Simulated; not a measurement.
BSiNH7F: geometry relaxation (part 1 of 2)

BSiNH7F, computed with RKS B3LYP-D4/def2-SVP.

It belongs to a series of runs on one base structure; here: end point B relaxed. Figures and captions count atoms from 1; the log counts them from 0 in places.

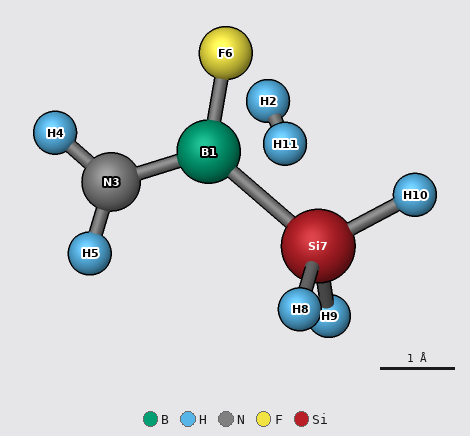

The input geometry (ball-and-stick view, seen at a tilt; atoms are numbered from 1 in the order of the input).

Input file
```yaml
crystal:
  periodic: [false, false, false]
  atoms:
    - { symbol: B, position_ang: [0.247554, 0.51875, -0.358372] }
    - { symbol: H, position_ang: [-0.5397, -0.097964, 1.821678] }
    - { symbol: "N", position_ang: [1.441234, 0.020794, -0.887409] }
    - { symbol: H, position_ang: [1.498469, -0.899072, -1.315055] }
    - { symbol: H, position_ang: [2.316957, 0.52852, -0.878869] }
    - { symbol: F, position_ang: [-0.846421, -0.269777, -0.473053] }
    - { symbol: Si, position_ang: [0.124792, 2.28972, 0.514886] }
    - { symbol: H, position_ang: [1.041877, 2.366493, 1.696115] }
    - { symbol: H, position_ang: [0.544314, 3.397075, -0.406645] }
    - { symbol: H, position_ang: [-1.26112, 2.58509, 0.985432] }
    - { symbol: H, position_ang: [-0.256055, 0.348673, 2.306092] }
basis:
  gaussian: { orbitals: def2-SVP }
hamiltonian:
  xc: b3lyp
  dispersion: d4
relax:
  f_tol: 0.03
  max_steps: 50
```

Hardware: 2 threads of Intel Xeon (Granite Rapids), 32 GiB of memory available, shared host.

Launch command:
```bash
dft run input.yaml --threads 2 --pin off --max-ram 3072MiB --backend cpu --events-out ev --progress --plain --runs-dir out
```

Log
```
The last accepted step is kept in [file] (removed where the run ends without a failure and the disk answers)
Engine: dft, x86_64-unknown-linux-gnu
Functional definition: B3LYP
  parameter a0 = 0.2
  parameter ax = 0.72
  parameter ac = 0.81
  exchange = (1 - a0 - ax)*slater_x + ax*b88_x + a0*exact_x
  correlation = (1 - ac)*vwn_rpa_c + ac*lyp_c
1020 factors; integrals over basis functions are off by at most 4.0e-4 eV
mean field evaluation 1: about -12865.3190 eV, gradient 5.4e1 eV
mean field evaluation 2: about -12858.6405 eV, gradient 7.6e1 eV
mean field evaluation 4: about -12870.9428 eV, gradient 3.9e0 eV
mean field evaluation 8: about -12870.9950 eV, gradient 5.2e-2 eV
mean field -12870.99504346 eV, -473.0003435732 hartree, gradient 8.1e-6 eV, S^2 0.000000; 0 other end points of the search recorded, 0 dependent functions left out
the calculation of the forces begins
reference -12870.99529721 eV, -473.0003528986 hartree; 21, 21 occupied and 74, 74 virtual orbitals, 1020 factors
relax step   1: F+E_penalty+E_count = -12871.29289952 eV  Δ(F+E_penalty+E_count) = +0.000e0 eV  max|allowed force component| = 1.311e0 eV/Å  Δτ_max = 0.0000 Å  (25 SCF iters, accepted)
these checks for a lower state are left out or cut short: starts, cluster_reference, orbital_swaps, neighbouring_geometries, increment
1020 factors; integrals over basis functions are off by at most 4.1e-4 eV
mean field evaluation 16: about -12871.0466 eV, gradient 4.1e0 eV
mean field -12871.13487841 eV, -473.0054824130 hartree, gradient 7.7e-6 eV, S^2 0.000000; 0 other end points of the search recorded, 0 dependent functions left out
[... from here on the field's lines of each further geometry are left out, up to the last ...]
relax step   2: F+E_penalty+E_count = -12871.42596546 eV  Δ(F+E_penalty+E_count) = -1.331e-1 eV  max|allowed force component| = 5.211e-1 eV/Å  Δτ_max = 0.1950 Å  (28 SCF iters, accepted)
relax step   3: F+E_penalty+E_count = -12871.46552474 eV  Δ(F+E_penalty+E_count) = -3.956e-2 eV  max|allowed force component| = 3.308e-1 eV/Å  Δτ_max = 0.1930 Å  (27 SCF iters, accepted)
relax step   4: F+E_penalty+E_count = -12871.47566847 eV  Δ(F+E_penalty+E_count) = -1.014e-2 eV  max|allowed force component| = 2.295e-1 eV/Å  Δτ_max = 0.1254 Å  (29 SCF iters, accepted)
relax step   5: F+E_penalty+E_count = -12871.47997806 eV  Δ(F+E_penalty+E_count) = -4.310e-3 eV  max|allowed force component| = 4.878e-2 eV/Å  Δτ_max = 0.1069 Å  (28 SCF iters, accepted)
relax step   6: F+E_penalty+E_count = -12871.48220346 eV  Δ(F+E_penalty+E_count) = -2.225e-3 eV  max|allowed force component| = 1.174e-1 eV/Å  Δτ_max = 0.0873 Å  (29 SCF iters, accepted)
relax step   7: F+E_penalty+E_count = -12871.48422773 eV  Δ(F+E_penalty+E_count) = -2.024e-3 eV  max|allowed force component| = 1.190e-1 eV/Å  Δτ_max = 0.0791 Å  (28 SCF iters, accepted)
relax step   8: F+E_penalty+E_count = -12871.48617234 eV  Δ(F+E_penalty+E_count) = -1.945e-3 eV  max|allowed force component| = 1.519e-1 eV/Å  Δτ_max = 0.1061 Å  (28 SCF iters, accepted)
relax step   9: F+E_penalty+E_count = -12871.48736104 eV  Δ(F+E_penalty+E_count) = -1.189e-3 eV  max|allowed force component| = 2.840e-1 eV/Å  Δτ_max = 0.0603 Å  (29 SCF iters, accepted)
relax step  10: F+E_penalty+E_count = -12871.48919713 eV  Δ(F+E_penalty+E_count) = -1.836e-3 eV  max|allowed force component| = 1.242e-1 eV/Å  Δτ_max = 0.0248 Å  (30 SCF iters, accepted)
relax step  11: F+E_penalty+E_count = -12871.49164402 eV  Δ(F+E_penalty+E_count) = -2.447e-3 eV  max|allowed force component| = 1.060e-1 eV/Å  Δτ_max = 0.0765 Å  (27 SCF iters, accepted)
relax step  12: F+E_penalty+E_count = -12871.49691835 eV  Δ(F+E_penalty+E_count) = -5.274e-3 eV  max|allowed force component| = 2.017e-1 eV/Å  Δτ_max = 0.1951 Å  (27 SCF iters, accepted)
relax step  13: F+E_penalty+E_count = -12871.50055797 eV  Δ(F+E_penalty+E_count) = -3.640e-3 eV  max|allowed force component| = 1.534e-1 eV/Å  Δτ_max = 0.0530 Å  (28 SCF iters, accepted)
relax step  14: F+E_penalty+E_count = -12871.50613816 eV  Δ(F+E_penalty+E_count) = -5.580e-3 eV  max|allowed force component| = 1.647e-1 eV/Å  Δτ_max = 0.1298 Å  (28 SCF iters, accepted)
relax step  15: F+E_penalty+E_count = -12871.50976892 eV  Δ(F+E_penalty+E_count) = -3.631e-3 eV  max|allowed force component| = 2.014e-1 eV/Å  Δτ_max = 0.0653 Å  (28 SCF iters, accepted)
relax step  16: F+E_penalty+E_count = -12871.51413389 eV  Δ(F+E_penalty+E_count) = -4.365e-3 eV  max|allowed force component| = 8.999e-2 eV/Å  Δτ_max = 0.1378 Å  (28 SCF iters, accepted)
relax step  17: F+E_penalty+E_count = -12871.51607025 eV  Δ(F+E_penalty+E_count) = -1.936e-3 eV  max|allowed force component| = 1.156e-1 eV/Å  Δτ_max = 0.0691 Å  (29 SCF iters, accepted)
relax step  18: F+E_penalty+E_count = -12871.51771939 eV  Δ(F+E_penalty+E_count) = -1.649e-3 eV  max|allowed force component| = 9.742e-2 eV/Å  Δτ_max = 0.0642 Å  (29 SCF iters, accepted)
relax step  19: F+E_penalty+E_count = -12871.51859226 eV  Δ(F+E_penalty+E_count) = -8.729e-4 eV  max|allowed force component| = 6.407e-2 eV/Å  Δτ_max = 0.0529 Å  (29 SCF iters, accepted)
relax step  20: F+E_penalty+E_count = -12871.51906306 eV  Δ(F+E_penalty+E_count) = -4.708e-4 eV  max|allowed force component| = 7.458e-2 eV/Å  Δτ_max = 0.0971 Å  (27 SCF iters, accepted)
relax step  21: F+E_penalty+E_count = -12871.51924991 eV  Δ(F+E_penalty+E_count) = -1.869e-4 eV  max|allowed force component| = 5.974e-2 eV/Å  Δτ_max = 0.0301 Å  (30 SCF iters, accepted)
relax step  22: F+E_penalty+E_count = -12871.51953538 eV  Δ(F+E_penalty+E_count) = -2.855e-4 eV  max|allowed force component| = 3.753e-2 eV/Å  Δτ_max = 0.0182 Å  (24 SCF iters, accepted)
relax step  23: F+E_penalty+E_count = -12871.51970994 eV  Δ(F+E_penalty+E_count) = -1.746e-4 eV  max|allowed force component| = 2.873e-2 eV/Å  Δτ_max = 0.0231 Å  (30 SCF iters, accepted)
relax step  24: F+E_penalty+E_count = -12871.51998502 eV  Δ(F+E_penalty+E_count) = -2.751e-4 eV  max|allowed force component| = 4.705e-2 eV/Å  Δτ_max = 0.0846 Å  (28 SCF iters, accepted)
relax step  25: F+E_penalty+E_count = -12871.52014819 eV  Δ(F+E_penalty+E_count) = -1.632e-4 eV  max|allowed force component| = 3.622e-2 eV/Å  Δτ_max = 0.0132 Å  (22 SCF iters, accepted)
relax step  26: F+E_penalty+E_count = -12871.52054615 eV  Δ(F+E_penalty+E_count) = -3.980e-4 eV  max|allowed force component| = 3.045e-2 eV/Å  Δτ_max = 0.0728 Å  (29 SCF iters, accepted)
relax step  27: F+E_penalty+E_count = -12871.52070662 eV  Δ(F+E_penalty+E_count) = -1.605e-4 eV  max|allowed force component| = 3.363e-2 eV/Å  Δτ_max = 0.0400 Å  (30 SCF iters, accepted)
relax step  28: F+E_penalty+E_count = -12871.52084842 eV  Δ(F+E_penalty+E_count) = -1.418e-4 eV  max|allowed force component| = 2.624e-2 eV/Å  Δτ_max = 0.0425 Å  (29 SCF iters, accepted)
relax step  29: F+E_penalty+E_count = -12871.52071317 eV  Δ(F+E_penalty+E_count) = +1.352e-4 eV  max|allowed force component| = 4.866e-2 eV/Å  Δτ_max = 0.0671 Å  (29 SCF iters, rejected (line search))
the calculation of the forces begins
reference -12871.25238508 eV, -473.0098007034 hartree; 21, 21 occupied and 74, 74 virtual orbitals, 1020 factors
relax step  30: F+E_penalty+E_count = -12871.52098711 eV  Δ(F+E_penalty+E_count) = -1.387e-4 eV  max|allowed force component| = 1.267e-2 eV/Å  Δτ_max = 0.0328 Å  (30 SCF iters, accepted)
1020 factors; integrals over basis functions are off by at most 4.4e-4 eV
mean field evaluation 224: about -12871.2253 eV, gradient 2.0e-1 eV
```

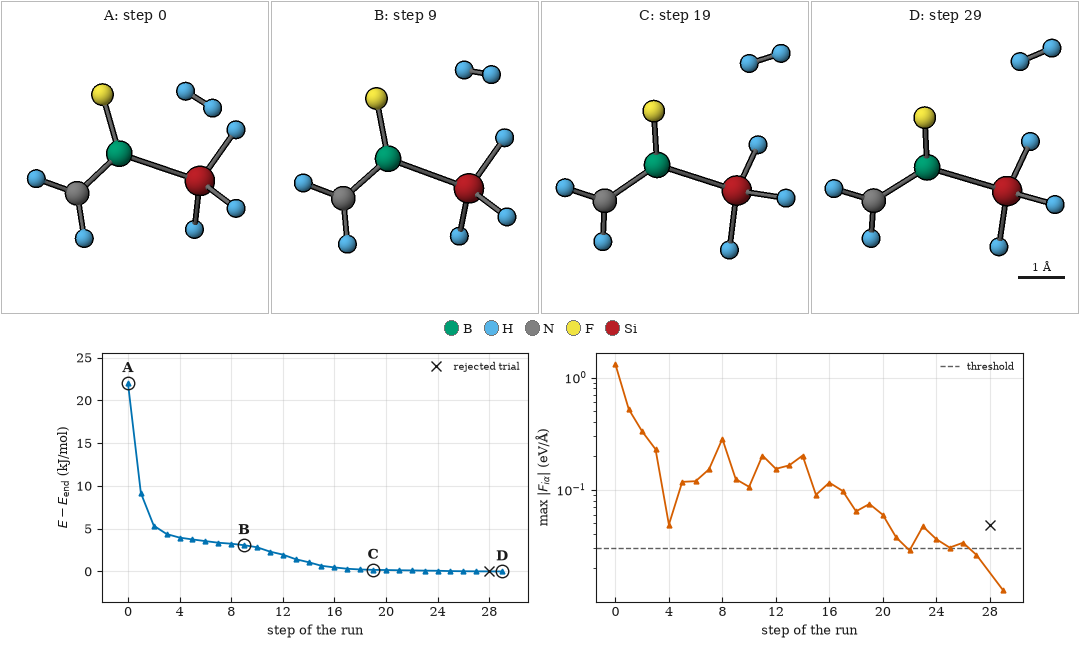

Frames of the relaxation (ball-and-stick view, seen at a tilt) above the curves, on which the letters mark them (the first geometry is step 0 here and step 1 in the log).

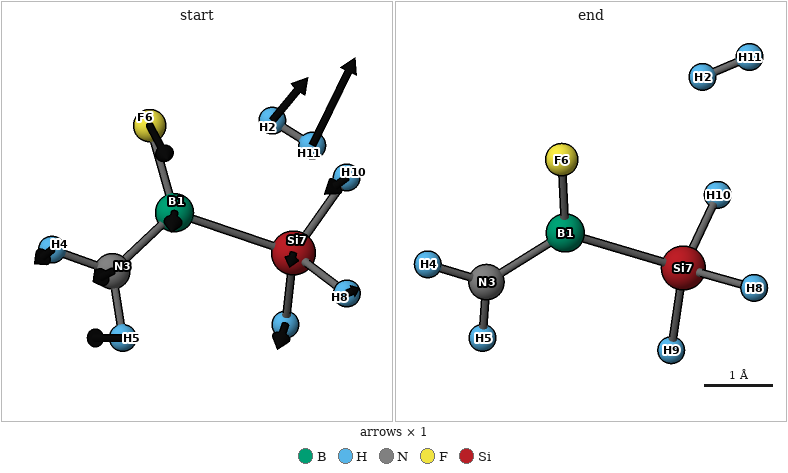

Before (left) and after (right) the relaxation, at one scale (ball-and-stick view, seen at a tilt). The black arrows give the displacements, at true length. After 29 geometry steps the energy has fallen by 22.0 kJ/mol. Largest force component: 1.3 eV/Å at the start, 0.013 eV/Å at the end. The line search rejected the trial step at point 28 (counted from 0) and went back. The largest move after the best rigid fit is that of H11, 1.47 Å. By element the largest moves are H 1.47 Å, F 1.36 Å, N 0.54 Å, B 0.45 Å, Si 0.25 Å. Distances before and after: B1–Si7 1.978 → 2.037 Å, H2–H11 0.717 → 0.761 Å. (Atoms are counted from 1 in the order of the input.)

```
mean field -12871.25211370 eV, -473.0097907305 hartree, gradient 6.6e-6 eV, S^2 0.000000; 1 other end points of the search recorded, 0 dependent functions left out
the calculation of the forces begins
reference -12871.25238508 eV, -473.0098007034 hartree; 21, 21 occupied and 74, 74 virtual orbitals, 1020 factors
Total energy: -12871.52125849 eV, -473.0196816189 hartree
Atom 0 at     0.678103     0.437871    -0.258320 Å, force    -0.002886    -0.002732     0.007540 eV/Å
Atom 1 at    -1.065978    -0.208936     2.455232 Å, force    -0.007155     0.004922     0.012470 eV/Å
Atom 2 at     1.412944     0.213882    -1.422683 Å, force    -0.001371    -0.003639     0.001060 eV/Å
Atom 3 at     1.576630    -0.719740    -1.789019 Å, force     0.001195     0.003089    -0.002902 eV/Å
Atom 4 at     1.826332     0.956385    -1.972303 Å, force    -0.003394    -0.002719     0.004850 eV/Å
Atom 5 at     0.177450    -0.639313     0.384596 Å, force     0.004928     0.005342    -0.006148 eV/Å
Atom 6 at     0.346258     2.303549     0.488583 Å, force    -0.001535     0.003762    -0.006171 eV/Å
Atom 7 at     0.928887     2.456192     1.856723 Å, force    -0.001020    -0.001114    -0.002352 eV/Å
Atom 8 at     0.972939     3.339774    -0.393309 Å, force    -0.000123    -0.000477     0.004090 eV/Å
Atom 9 at    -1.115075     2.605101     0.578955 Å, force     0.003988    -0.002112     0.000233 eV/Å
Atom 10 at    -1.426589     0.043539     3.076345 Å, force     0.007374    -0.004321    -0.012669 eV/Å
Dipole moment:     0.315088    -0.071098    -0.496763 e Å
```

Trajectory as extended XYZ (Å, eV, eV/Å), 30 frames, from step=1 to step=30
```
11
Properties=species:S:1:pos:R:3:forces:R:3 step=1 energy=-12871.29290
B     0.2476    0.5188   -0.3584    0.1068  -0.6865  -0.6372
H    -0.5397   -0.0980    1.8217   -0.7495  -1.1109  -0.9092
N     1.4412    0.0208   -0.8874    0.0126  -0.0213   0.0103
H     1.4985   -0.8991   -1.3151   -0.0010   0.0055  -0.0151
H     2.3170    0.5285   -0.8789   -0.0110  -0.0102   0.0172
F    -0.8464   -0.2698   -0.4731    0.0418   0.0217   0.0129
Si    0.1248    2.2897    0.5149   -0.0377   0.9358   0.2154
H     1.0419    2.3665    1.6961    0.0088   0.0049  -0.0056
H     0.5443    3.3971   -0.4066   -0.0116  -0.0041  -0.0008
H    -1.2611    2.5851    0.9854    0.0124   0.0041   0.0008
H    -0.2561    0.3487    2.3061    0.6284   0.8611   1.3113
11
Properties=species:S:1:pos:R:3:forces:R:3 step=2 energy=-12871.42597
B     0.2523    0.5478   -0.4349    0.0705  -0.5211   0.0249
H    -0.6173   -0.1778    1.9373   -0.0542  -0.0426   0.0706
N     1.4554    0.0219   -0.9131   -0.0293   0.0734  -0.0812
H     1.5130   -0.9067   -1.3214    0.0008   0.0004   0.0028
H     2.3347    0.5222   -0.8934    0.0019   0.0048  -0.0156
F    -0.8336   -0.2582   -0.5005    0.0530   0.1480  -0.0851
Si    0.1316    2.3415    0.4754   -0.0502   0.3316   0.0717
H     1.0449    2.3928    1.6632    0.0130  -0.0004  -0.0545
H     0.5512    3.4500   -0.4384   -0.0104   0.0492   0.0027
H    -1.2526    2.6163    0.9640    0.0121   0.0306  -0.0386
H    -0.2678    0.2386    2.4666   -0.0072  -0.0739   0.1022
11
Properties=species:S:1:pos:R:3:forces:R:3 step=3 energy=-12871.46552
B     0.2743    0.5508   -0.4417   -0.0521  -0.3308  -0.1726
H    -0.6876   -0.2477    2.0766    0.0126   0.0284   0.0764
N     1.4705    0.0334   -0.9460   -0.0154   0.0521   0.0145
H     1.5233   -0.8898   -1.3671   -0.0017   0.0076   0.0042
H     2.3526    0.5286   -0.9180    0.0033  -0.0007  -0.0089
F    -0.8216   -0.2382   -0.5384    0.1031   0.1276   0.0342
Si    0.1435    2.3684    0.4413   -0.0178   0.1417   0.1440
H     1.0600    2.4240    1.6260    0.0016   0.0292  -0.0238
H     0.5586    3.4766   -0.4747   -0.0015   0.0035  -0.0232
H    -1.2420    2.6455    0.9246    0.0110   0.0186  -0.0264
H    -0.3197    0.1368    2.6222   -0.0431  -0.0773  -0.0184
11
Properties=species:S:1:pos:R:3:forces:R:3 step=4 energy=-12871.47567
B     0.2867    0.5585   -0.4533   -0.0802  -0.2295  -0.1305
H    -0.7391   -0.3012    2.1568    0.0260   0.0377   0.0535
N     1.4796    0.0422   -0.9658   -0.0134   0.0483   0.0271
H     1.5316   -0.8839   -1.3808   -0.0022   0.0121   0.0002
H     2.3609    0.5393   -0.9465    0.0007  -0.0036  -0.0059
F    -0.8104   -0.2288   -0.5408    0.1049   0.1096   0.0436
Si    0.1538    2.3881    0.4223    0.0001   0.0571   0.1017
H     1.0737    2.4553    1.6035   -0.0067   0.0246  -0.0120
H     0.5656    3.4907   -0.5022    0.0036  -0.0052  -0.0263
H    -1.2322    2.6707    0.9003    0.0091   0.0071  -0.0142
H    -0.3583    0.0575    2.7114   -0.0420  -0.0583  -0.0373
11
Properties=species:S:1:pos:R:3:forces:R:3 step=5 energy=-12871.47998
B     0.2906    0.5559   -0.4590    0.0278   0.0398   0.0192
H    -0.7501   -0.3015    2.1806   -0.0364  -0.0204  -0.0471
N     1.4831    0.0508   -0.9781    0.0180  -0.0141  -0.0218
H     1.5379   -0.8703   -1.4027    0.0091  -0.0171  -0.0022
H     2.3613    0.5528   -0.9607    0.0029   0.0099  -0.0109
F    -0.8026   -0.2274   -0.5299   -0.0488  -0.0457  -0.0007
Si    0.1617    2.3925    0.4156    0.0026   0.0285   0.0089
H     1.0802    2.4745    1.5949    0.0035   0.0158   0.0074
H     0.5759    3.4824   -0.5252    0.0008  -0.0102  -0.0018
H    -1.2251    2.6845    0.8831   -0.0018   0.0065   0.0017
H    -0.4011   -0.0059    2.7861    0.0222   0.0070   0.0474
11
Properties=species:S:1:pos:R:3:forces:R:3 step=6 energy=-12871.48220
B     0.2998    0.5553   -0.4548    0.0464   0.1174   0.0809
H    -0.7839   -0.3081    2.1923    0.0427   0.0348   0.0854
N     1.4880    0.0582   -0.9910    0.0148  -0.0262  -0.0287
H     1.5451   -0.8662   -1.4082    0.0094  -0.0139  -0.0057
H     2.3611    0.5698   -0.9945   -0.0091   0.0052  -0.0077
F    -0.7889   -0.2349   -0.4984   -0.0566  -0.0711  -0.0099
Si    0.1719    2.4010    0.4115    0.0057   0.0070  -0.0454
H     1.0942    2.5053    1.5857    0.0049  -0.0005   0.0086
H     0.5797    3.4784   -0.5474   -0.0001  -0.0105   0.0097
H    -1.2139    2.6984    0.8784   -0.0053   0.0006   0.0050
H    -0.4412   -0.0689    2.8313   -0.0529  -0.0428  -0.0923
11
Properties=species:S:1:pos:R:3:forces:R:3 step=7 energy=-12871.48423
B     0.3128    0.5571   -0.4429    0.0347   0.0821   0.0728
H    -0.8270   -0.3266    2.2050    0.0623   0.0391   0.1095
N     1.4930    0.0681   -1.0056    0.0092  -0.0123  -0.0158
H     1.5517   -0.8629   -1.4087    0.0078   0.0022  -0.0068
H     2.3592    0.5917   -1.0415   -0.0431  -0.0162  -0.0018
F    -0.7684   -0.2470   -0.4489   -0.0058  -0.0435  -0.0085
Si    0.1845    2.4109    0.4066    0.0056   0.0104  -0.0608
H     1.1127    2.5346    1.5746   -0.0003  -0.0069   0.0044
H     0.5836    3.4765   -0.5699   -0.0003  -0.0128   0.0198
H    -1.2003    2.7100    0.8757   -0.0028  -0.0001   0.0063
H    -0.4899   -0.1240    2.8606   -0.0673  -0.0421  -0.1190
11
Properties=species:S:1:pos:R:3:forces:R:3 step=8 energy=-12871.48617
B     0.3352    0.5549   -0.4128   -0.0065  -0.0195  -0.0182
H    -0.8803   -0.3536    2.2070    0.0772   0.0406   0.1383
N     1.4985    0.0822   -1.0281    0.0125   0.0497   0.0253
H     1.5585   -0.8565   -1.4140    0.0108   0.0296  -0.0003
H     2.3511    0.6264   -1.1204   -0.1519  -0.0852   0.0169
F    -0.7296   -0.2762   -0.3545    0.1330   0.0505  -0.0082
Si    0.2023    2.4241    0.4009    0.0103   0.0038  -0.0293
H     1.1359    2.5714    1.5627   -0.0090  -0.0065  -0.0029
H     0.5939    3.4738   -0.5960   -0.0010  -0.0228   0.0198
H    -1.1810    2.7263    0.8730    0.0010  -0.0003  -0.0002
H    -0.5726   -0.1845    2.8870   -0.0765  -0.0398  -0.1411
```

The B3LYP-D4/def2-SVP relaxation behind this (11 atoms in its input) took 36 s of wall time on 2 threads of Intel Xeon 6975P-C (Granite Rapids). The machine was shared, and the program was a development build.
